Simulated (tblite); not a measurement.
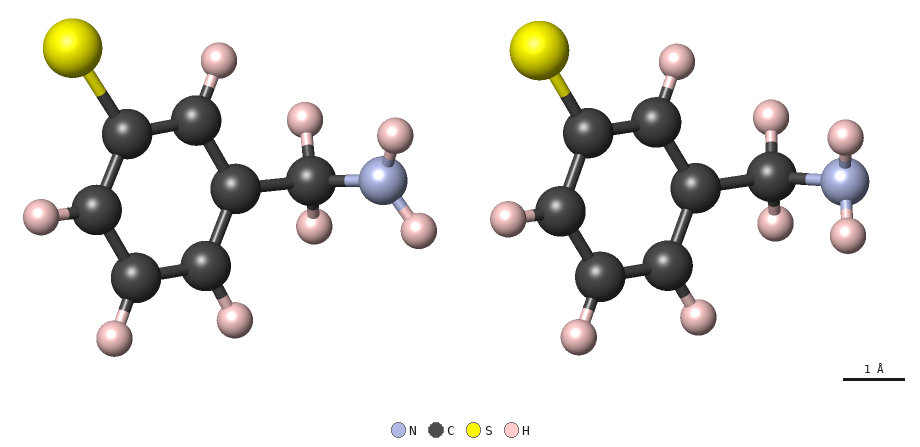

Two geometries of C$_{7}$H$_{8}$NS (multiplicity 2), drawn at one scale. One is the start of a relaxation, the other its converged end. A ball-and-stick model, seen at a tilt.

These are results of tblite 0.8.0, GFN2-xTB geometry optimisation, gas phase, not measurements. 

> Which of the two is the end point?

The right one is the relaxed one. The atom that moves furthest after the best rigid fit is an H atom (0.69 Å). Largest moves by element: H 0.69 Å, C 0.12 Å, S 0.12 Å, N 0.05 Å. Some distances before and after: C–S 1.818 → 1.721 Å, C–N 1.404 → 1.455 Å, C–H 1.136 → 1.093 Å, C–H 1.108 → 1.079 Å. Among the angles between lasting bonds that change: H–N–H 119.6° → 108.1°, C–N–H 121.1° → 110.6°, C–N–H 118.5° → 110.5°. Over 62 geometry steps the energy falls by 47.0 kJ/mol. Cost: 0.44 s on 1 thread of Arm Neoverse V2 (shared host).
